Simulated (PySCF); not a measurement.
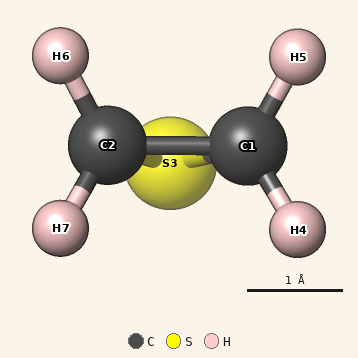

Figure 1. The structure (ball-and-stick view, seen on its broad side; atoms are numbered from 1 in the order of the input). Bond lengths as drawn: C–C 1.48 Å, C–H 1.08 Å and C–S 1.80 Å.

## Run report: C2H4S (charge +1), single-point calculation

- system: C2H4S, charge +1, multiplicity 2
- method: M06-2X/aug-cc-pVDZ, UKS (PySCF 2.14.0)

The geometry is that of the parent species in another charge or spin state. The geometry comes from this level: PBE0-D4/def2-TZVP.

The input (job.py)
```python
from pyscf import gto, dft

mol = gto.M(
    atom=[
    ('C', (-0.515770, 0.123480, -0.520180)),
    ('C', (0.600760, -0.036080, 0.435470)),
    ('S', (-0.898110, -0.923600, 0.895080)),
    ('H', (-0.448740, -0.388430, -1.473330)),
    ('H', (-1.032050, 1.076250, -0.547280)),
    ('H', (0.855300, 0.806520, 1.068140)),
    ('H', (1.438610, -0.658150, 0.142080)),
],
    charge=1,
    basis='aug-cc-pvdz',
    verbose=3,
    spin=1,
    max_memory=1860,
)

calc0 = dft.UKS(mol)
calc0.xc = 'm06-2x'
calc0.grids.level = 5
calc0.conv_tol = 1e-10
calc0.kernel()
if not calc0.converged:
    calc0 = calc0.newton().run(calc0.mo_coeff, calc0.mo_occ)

energy = calc0.e_tot
print('E(%s) = %.9f' % ('M06-2X', energy))
```

Machine: 1 thread of Arm Neoverse V2, 24 GiB of memory available, shared host.

Run as:
```bash
OMP_NUM_THREADS=1 python job.py
```

Output
```
WARN: HOMO -0.276298287939688 >= LUMO -0.276298287939689

converged SCF energy = -476.403105225589  <S^2> = 0.75372777  2S+1 = 2.0037243
E(M06-2X) = -476.403105226
```

Summary

```csv
quantity,value
outcome,converged
total energy,−476.403105 hartree
basis functions,109
⟨S²⟩,0.754
wall time,78 s
peak memory,0.65 GiB
```

Remarks

Further notes kept with the run: dipole of an ion depends on the origin.
